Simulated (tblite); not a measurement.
**C3H2OS (SMILES C#CC(=O)S): GFN2-xTB**

What is the electronic atomisation energy of C3H2OS at GFN2-xTB? 

The calculation is run with tblite 0.8.0.

19 further runs of the same task are left out: 19 set aside as unsound or not needed.

**1. The structure to begin with**

The species is C3H2OS (7 atoms), meant as a singlet with charge 0. SMILES: `C#CC(=O)S`. Geometry: optimised at GFN2-xTB. This is one conformer, not always the lowest.

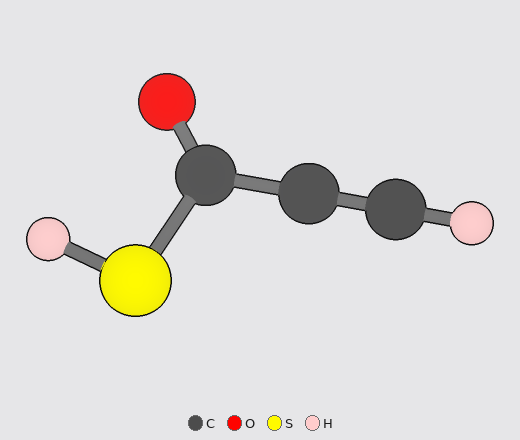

Viewed from a chosen angle; carbon dark grey, oxygen red, sulfur yellow, hydrogen pink.

**2. Vibrational wavenumbers at GFN2-xTB**

File geom.xyz:

```xyz
7

C     -0.188014    -0.507714     1.935277
C      0.086069    -0.279535     0.788506
C      0.404059    -0.005513    -0.572759
O      1.413612    -0.278448    -1.156125
S     -0.952966     0.847089    -1.377054
H     -0.426832    -0.707745     2.938583
H     -0.335937     0.931877    -2.556428
```

File calc.py:

```python
import json
import numpy as np
from tblite.interface import Calculator
from tblite.interface import symbols_to_numbers
from ase.data import atomic_masses

symbols = list(map(str, np.loadtxt("geom.xyz", skiprows=2, usecols=0, dtype=str, ndmin=1)))
numbers = np.array(symbols_to_numbers(symbols))
positions = np.loadtxt("geom.xyz", skiprows=2, usecols=(1, 2, 3), ndmin=2) / 0.5291772

tb = Calculator("GFN2-xTB", numbers, positions, charge=0, uhf=0)
tb.set("verbosity", 0)
tb.set("accuracy", 0.01)
wfn = tb.singlepoint()
h = 0.005  # bohr
n = positions.size
H, D = np.zeros((n, n)), np.zeros((n, 3))
for a in range(n):
    g, d = [], []
    for sign in (1, -1):
        x = positions.ravel().copy()
        x[a] += sign * h
        tb.update(x.reshape(-1, 3))
        y = tb.singlepoint()
        g.append(y.get('gradient').ravel())
        d.append(y.get('dipole'))
    H[a], D[a] = (g[0] - g[1]) / (2 * h), (d[0] - d[1]) / (2 * h)
mass = np.repeat(atomic_masses[numbers], 3)
H = (H + H.T) / 2 / np.sqrt(np.outer(mass, mass))
# project out translations and rotations
com = positions - atomic_masses[numbers] @ positions / atomic_masses[numbers].sum()
T = [np.tile(v, len(numbers)) for v in np.eye(3)] + [np.cross(com, v).ravel() for v in np.eye(3)]
U, sv, _ = np.linalg.svd((np.array(T) * np.sqrt(mass)).T)
Q = U[:, (sv > 1e-3 * sv.max()).sum():]
w, V = np.linalg.eigh(Q.T @ H @ Q)
freq = np.sign(w) * np.sqrt(np.abs(w)) * 5140.487
inten = (((Q @ V).T / np.sqrt(mass)) @ D) ** 2
inten = inten.sum(axis=1) * 974.88
print(f"E = {wfn.get('energy'):.8f} Eh, max gradient {np.abs(wfn.get('gradient')).max():.2e} Eh/bohr")
print("mode   frequency/cm^-1   IR/(km/mol)")
for i, (v, s) in enumerate(zip(freq, inten), 1):
    print(f"{i:4d} {v:14.2f} {s:14.3f}")
zpe = freq[freq > 0].sum() / 2 / 219474.63
print(f"imaginary modes: {(freq < -10).sum()}, zero-point energy {zpe:.6f} Eh = {zpe * 2625.4996:.4f} kJ/mol")
out = {k: np.asarray(wfn.get(k)).tolist() for k in ("energy", "gradient", "charges", "dipole", "orbital-energies", "orbital-occupations")}
out.update(symbols=symbols, positions=(positions * 0.529177210903).tolist(), frequencies=freq.tolist(), intensities=inten.tolist(), zpe=zpe)
json.dump(out, open("results.json", "w"))
```

The run is started by

```console
$ python calc.py
```

Log:

```text
E = -14.66348911 Eh, max gradient 2.02e-05 Eh/bohr
mode   frequency/cm^-1   IR/(km/mol)
   1         130.21          0.650
   2         206.46          3.054
   3         363.32         20.310
   4         368.82         42.272
   5         472.90          2.962
   6         571.79          5.456
   7         609.31          9.902
   8         698.71         37.882
   9         701.25         44.560
  10         812.04         56.212
  11        1001.54        175.411
  12        1753.96        411.085
  13        2237.51         63.243
  14        2426.14         66.463
  15        3378.88         11.397
imaginary modes: 0, zero-point energy 0.035842 Eh = 94.1032 kJ/mol
```

It took 0.57 s on 1 thread of Intel Xeon at 2.70GHz, shared host.

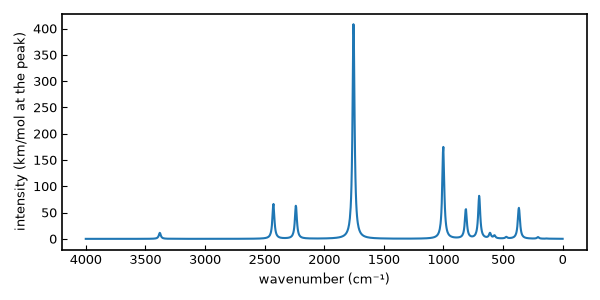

Harmonic infrared spectrum, unscaled, lines broadened by 10 cm⁻¹.

**3. The C atom: the energy at GFN2-xTB**

File start.xyz:

```xyz
1

C      0.000000     0.000000     0.000000
```

File xtb_job.py:

```python
import json
import numpy as np
from tblite.interface import Calculator
from tblite.interface import symbols_to_numbers

symbols = list(map(str, np.loadtxt("start.xyz", skiprows=2, usecols=0, dtype=str, ndmin=1)))
numbers = np.array(symbols_to_numbers(symbols))
positions = np.loadtxt("start.xyz", skiprows=2, usecols=(1, 2, 3), ndmin=2) / 0.52917721

calc = Calculator("GFN2-xTB", numbers, positions, charge=0, uhf=2)
calc.set("accuracy", 0.1)
calc.add("spin-polarization", 1.0)
res = calc.singlepoint()

print(f"total energy: {res.get('energy') * 2625.4996:.8f} kJ/mol")
eps = np.atleast_2d(res.get("orbital-energies")) * 27.211386
occ = np.atleast_2d(res.get("orbital-occupations"))
filled = occ.sum(axis=0) if eps.shape[0] == 1 else occ[0]
homo = np.nonzero(filled > 0.5)[0].max()
print(f"HOMO {eps[0, homo]:.4f} eV")
if homo + 1 < eps.shape[1]:
    print(f"LUMO {eps[0, homo + 1]:.4f} eV, gap {eps[0, homo + 1] - eps[0, homo]:.4f} eV")
mu = res.get("dipole") * 2.541746
print(f"dipole: {np.linalg.norm(mu):.4f} D, components " + " ".join(f"{c:.4f}" for c in mu))
q = res.get("charges")
print("Charges:", " ".join(f"{s}{i + 1}={c:+.4f}" for i, (s, c) in enumerate(zip(symbols, q))))
out = {k: np.asarray(res.get(k)).tolist() for k in ("energy", "gradient", "charges", "dipole", "orbital-energies", "orbital-occupations")}
out.update(symbols=symbols, positions=(positions * 0.529177210903).tolist())
json.dump(out, open("results.json", "w"))
```

Run the same way, it converges to -1.83865 Eh (log not shown).

**4. The H atom: the energy at GFN2-xTB**

File molecule.xyz:

```xyz
1

H      0.000000     0.000000     0.000000
```

File job.py:

```python
# GFN2-xTB single point
import json
import numpy as np
from tblite.interface import Calculator
from tblite.interface import symbols_to_numbers

symbols = list(map(str, np.loadtxt("molecule.xyz", skiprows=2, usecols=0, dtype=str, ndmin=1)))
numbers = np.array(symbols_to_numbers(symbols))
positions = np.loadtxt("molecule.xyz", skiprows=2, usecols=(1, 2, 3), ndmin=2) / 0.5291772

tb = Calculator("GFN2-xTB", numbers, positions, charge=0, uhf=1)
tb.set("verbosity", 0)
tb.set("accuracy", 0.1)
tb.add("spin-polarization", 1.0)
result = tb.singlepoint()

print(f"E(total): {result.get('energy'):.8f} Eh")
eps = np.atleast_2d(result.get("orbital-energies")) * 27.211386
occ = np.atleast_2d(result.get("orbital-occupations"))
filled = occ.sum(axis=0) if eps.shape[0] == 1 else occ[0]
homo = np.nonzero(filled > 0.5)[0].max()
print(f"HOMO {eps[0, homo]:.4f} eV")
if homo + 1 < eps.shape[1]:
    print(f"LUMO {eps[0, homo + 1]:.4f} eV, gap {eps[0, homo + 1] - eps[0, homo]:.4f} eV")
mu = result.get("dipole") * 2.541746
print(f"|mu|: {np.linalg.norm(mu):.4f} D, components " + " ".join(f"{c:.4f}" for c in mu))
q = result.get("charges")
print("Charges:", " ".join(f"{s}{i + 1}={c:+.4f}" for i, (s, c) in enumerate(zip(symbols, q))))
out = {k: np.asarray(result.get(k)).tolist() for k in ("energy", "gradient", "charges", "dipole", "orbital-energies", "orbital-occupations")}
out.update(symbols=symbols, positions=(positions * 0.529177210903).tolist())
json.dump(out, open("results.json", "w"))
```

Run the same way, it converges to -0.42930 Eh (log not shown).

**5. The O atom: a single-point energy at GFN2-xTB**

File input.xyz:

```xyz
1

O      0.000000     0.000000     0.000000
```

File script.py:

```python
import json
import numpy as np
from ase.io import read
from tblite.ase import TBLite
from ase.units import Debye

molecule = read("input.xyz")
start = molecule.get_positions()

molecule.calc = TBLite(
    method="GFN2-xTB",
    multiplicity=3,
    accuracy=0.1,
    spin_polarization=1.0,
    verbosity=0,
)
print(f"Energy: {molecule.get_potential_energy():.6f} eV")
print(f"Dipole: {np.linalg.norm(molecule.get_dipole_moment()) / Debye:.4f} D")
for a, q in zip(molecule, molecule.get_charges()):
    print(f"{a.symbol}{a.index + 1} {q:+.4f}")
json.dump(dict(energy=molecule.get_potential_energy(), forces=molecule.get_forces().tolist(), dipole=molecule.get_dipole_moment().tolist(), charges=molecule.get_charges().tolist(),
               symbols=molecule.get_chemical_symbols(), start=start.tolist(), final=molecule.positions.tolist()), open("results.json", "w"))
```

Run the same way, it converges to -3.82331 Eh (log not shown).

**6. The S atom: the energy at GFN2-xTB**

File geom.xyz:

```xyz
1

S      0.000000     0.000000     0.000000
```

File run.py:

```python
import json
import numpy as np
from tblite.interface import Calculator
from tblite.interface import symbols_to_numbers

symbols = list(map(str, np.loadtxt("geom.xyz", skiprows=2, usecols=0, dtype=str, ndmin=1)))
numbers = np.array(symbols_to_numbers(symbols))
positions = np.loadtxt("geom.xyz", skiprows=2, usecols=(1, 2, 3), ndmin=2) / 0.5291772

calculator = Calculator("GFN2-xTB", numbers, positions, charge=0, uhf=2)
calculator.set("accuracy", 0.1)
calculator.add("spin-polarization", 1.0)
sp = calculator.singlepoint()

print(f"Energy: {sp.get('energy') * 27.211386:.8f} eV")
eps = np.atleast_2d(sp.get("orbital-energies")) * 27.211386
occ = np.atleast_2d(sp.get("orbital-occupations"))
filled = occ.sum(axis=0) if eps.shape[0] == 1 else occ[0]
homo = np.nonzero(filled > 0.5)[0].max()
print(f"HOMO {eps[0, homo]:.4f} eV")
if homo + 1 < eps.shape[1]:
    print(f"LUMO {eps[0, homo + 1]:.4f} eV, gap {eps[0, homo + 1] - eps[0, homo]:.4f} eV")
mu = sp.get("dipole") * 2.541746
print(f"|mu|: {np.linalg.norm(mu):.4f} D, components " + " ".join(f"{c:.4f}" for c in mu))
q = sp.get("charges")
print("Charges:", " ".join(f"{s}{i + 1}={c:+.4f}" for i, (s, c) in enumerate(zip(symbols, q))))
out = {k: np.asarray(sp.get(k)).tolist() for k in ("energy", "gradient", "charges", "dipole", "orbital-energies", "orbital-occupations")}
out.update(symbols=symbols, positions=(positions * 0.529177210903).tolist())
json.dump(out, open("results.json", "w"))
```

The run is started by

```console
$ python run.py
```

Log:

```text
------------------------------------------------------------
  cycle        total energy    energy error   density error
------------------------------------------------------------
      1     -3.177456870402  -3.1774569E+00   4.0824829E-01
      2     -3.177456870402   0.0000000E+00   2.4494897E-01
      3     -3.177456870402   0.0000000E+00   1.4695469E-05
      4     -3.177456870402   0.0000000E+00   4.5687263E-14
------------------------------------------------------------

 total:                                   0.001 sec
Energy: -86.46300540 eV
HOMO -12.2212 eV
LUMO -1.0829 eV, gap 11.1384 eV
|mu|: 0.0000 D, components 0.0000 0.0000 0.0000
Charges: S1=-0.0000
```

Run time: 0.16 s. Hardware: 1 thread of Intel Xeon at 2.70GHz, shared host.

**7. What came out**

Level: GFN2-xTB.

| quantity | value |
| --- | --- |
| molecule: total energy | -14.66349 Eh |
| molecule: dipole moment | 1.65 D |
| molecule: HOMO energy | -11.35 eV |
| molecule: LUMO energy | -8.15 eV |
| molecule: HOMO–LUMO gap | 3.20 eV |
| molecule: largest force on an atom | 0.001 eV/Å |
| molecule: lowest harmonic wavenumber | 130 cm⁻¹ |
| molecule: highest harmonic wavenumber | 3379 cm⁻¹ |
| molecule: zero-point energy | 94.1 kJ/mol |
| C atom: total energy | -1.83865 Eh |
| C atom: dipole moment | 0.00 D |
| C atom: HOMO energy (as the program lists it) | -14.11 eV |
| C atom: largest force on an atom | 0.000 eV/Å |
| H atom: total energy | -0.42930 Eh |
| H atom: dipole moment | 0.00 D |
| H atom: HOMO energy (as the program lists it) | -12.66 eV |
| H atom: largest force on an atom | 0.000 eV/Å |
| O atom: total energy | -3.82331 Eh |
| O atom: dipole moment | 0.00 D |
| O atom: largest force on an atom | 0.000 eV/Å |
| S atom: total energy | -3.17746 Eh |
| S atom: dipole moment | 0.00 D |
| S atom: HOMO energy (as the program lists it) | -12.22 eV |
| S atom: LUMO energy (as the program lists it) | -1.08 eV |
| S atom: largest force on an atom | 0.000 eV/Å |
| electronic atomisation energy | 35.054 eV |

What this shows: Taking the molecule apart into free atoms costs 35.05 eV (808 kcal/mol), before zero-point energy and without spin-orbit coupling. Tight-binding and semi-empirical models aren't fitted to free atoms, so this value can be far from the true one. All 15 modes (molecule) are real, so the shape is a minimum at this level.
